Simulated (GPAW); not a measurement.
Consider TiC (rock-salt (TiN)1-x(TiC)x, x = 1, Fm-3m).

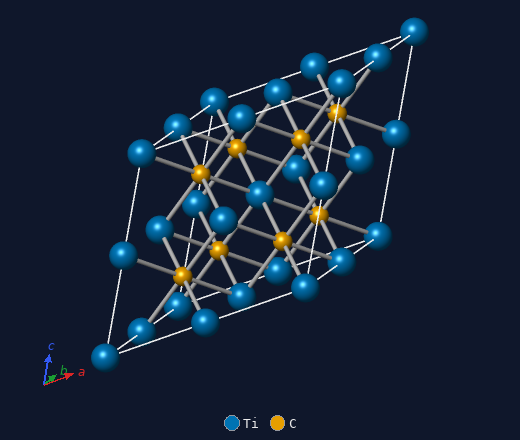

The structure (titanium blue, carbon orange). Bonds to atoms that aren't drawn are left out. Some periodic images of atoms are drawn too.

```cif
data_structure
_symmetry_space_group_name_H-M 'P 1'
_symmetry_Int_Tables_number 1
_cell_length_a 6.1207
_cell_length_b 6.1207
_cell_length_c 6.1207
_cell_angle_alpha 60.000
_cell_angle_beta 60.000
_cell_angle_gamma 60.000
_cell_volume 162.14
loop_
_atom_site_label
_atom_site_type_symbol
_atom_site_fract_x
_atom_site_fract_y
_atom_site_fract_z
_atom_site_occupancy
Ti1 Ti 0.00000 0.00000 0.00000 1
C2 C 0.75000 0.25000 0.25000 1
Ti3 Ti 0.00000 0.00000 0.50000 1
C4 C 0.75000 0.25000 0.75000 1
Ti5 Ti 0.00000 0.50000 0.00000 1
C6 C 0.75000 0.75000 0.25000 1
Ti7 Ti 0.00000 0.50000 0.50000 1
C8 C 0.75000 0.75000 0.75000 1
Ti9 Ti 0.50000 0.00000 0.00000 1
C10 C 0.25000 0.25000 0.25000 1
Ti11 Ti 0.50000 0.00000 0.50000 1
C12 C 0.25000 0.25000 0.75000 1
Ti13 Ti 0.50000 0.50000 0.00000 1
C14 C 0.25000 0.75000 0.25000 1
Ti15 Ti 0.50000 0.50000 0.50000 1
C16 C 0.25000 0.75000 0.75000 1
```

Absorber: atom 1, with 6 C at 2.16 Å (octahedral). Method: GPAW, LDA, excited-electron core hole (neutral cell), 16-atom cell with 6.1 Å between holes, 6×6×6 k points, dipole transitions, Gaussian full width 0.94 eV up to 4 eV, rising linearly to 3.5 eV at 25 eV.

Where do the maxima of the Ti K edge fall?

Main maxima up to 29 eV above the zero (height): 0.4 eV (0.19), 3.5 eV (0.45), 6.0 eV (0.52), 14.4 eV (1.99) and 17.7 eV (2.38). A K edge sees empty p states. The first eV above the zero hold little dipole weight, as the lowest empty bands are of d character; the main edge, of 4p character, rises through 0.6 near 10 eV above the zero. The total-energy difference is 4969.85 eV. One term is added: -22.68 eV, since the hole is spin-paired here and a spin-polarised one costs that much less in the free atom (computed apart). The photon energy is then 4947.17 eV. The tabulated edge of the element is 4966 eV. The functional leaves an error in such absolute values: in the free atom LDA prices this hole 13.2 eV below PBE (computed apart), and PBE is itself good to a few eV.

The Ti K spectrum (energy from the lowest empty level; intensity scaled to a mean of 1 over the first 20 eV):

| E (eV) | intensity |
| --- | --- |
| -2.0 | 0.00 |
| -0.5 | 0.03 |
| 1.0 | 0.14 |
| 2.5 | 0.21 |
| 4.0 | 0.35 |
| 5.5 | 0.50 |
| 7.0 | 0.29 |
| 8.5 | 0.15 |
| 10.0 | 0.60 |
| 11.5 | 1.12 |
| 13.0 | 1.42 |
| 14.5 | 1.99 |
| 16.0 | 1.94 |
| 17.5 | 2.37 |
| 19.0 | 1.96 |
| 20.5 | 1.39 |
| 22.0 | 1.13 |
| 23.5 | 0.92 |
| 25.0 | 0.86 |
| 26.5 | 1.02 |
| 28.0 | 1.40 |
| 29.5 | 1.54 |

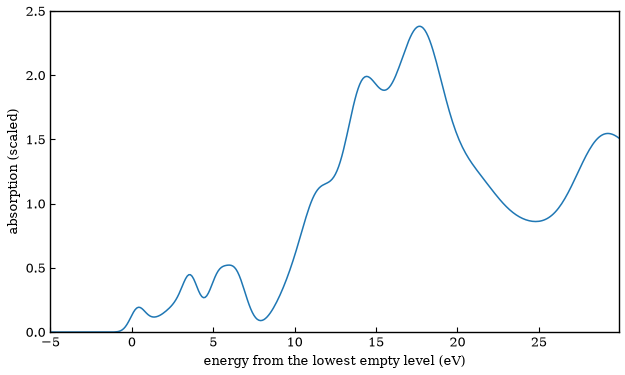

The Ti K edge.

Quadrupole 1s→3d transitions, which feed the pre-edge, are not in the dipole spectrum. The holes are only 6.1 Å apart, so the shape is probably not converged with cell size; no larger cell was run here.

Wall times of the underlying runs (GPAW, LDA, TiC, 16 atoms, k-mesh 5×5×5, cutoff 500 eV), all on 4 MPI ranks of Arm Neoverse V2, shared host:

| run | spectrum's k-mesh | empty bands | core hole | wall time |
| --- | --- | --- | --- | --- |
| SCF | – | – | – | 33 s |
| core-level spectrum | 6×6×6 | 125 | XCH | 92 s |

[Banner, clock and machine lines of the logs are left out without a mark of their own.]

[Logs are printed without paths, hosts, clocks, repeated set-up lines and the standing remarks that a program may print on its own settings, such as how far it seeks lower states.]

[Hosts, paths, dates, database ids (printed as entryN), source tags and the programs' standing remarks are cut or masked in the printed files.]

[Lists of maxima count a maximum above −3 eV only where it reaches 4 % of the highest in the window and stands out from its surroundings by 2 % of it (1.5 % where it reaches 55 %); shoulders and weaker maxima are passed over, and of the rest the first, up to two pre-edge ones and the few strongest are named.]
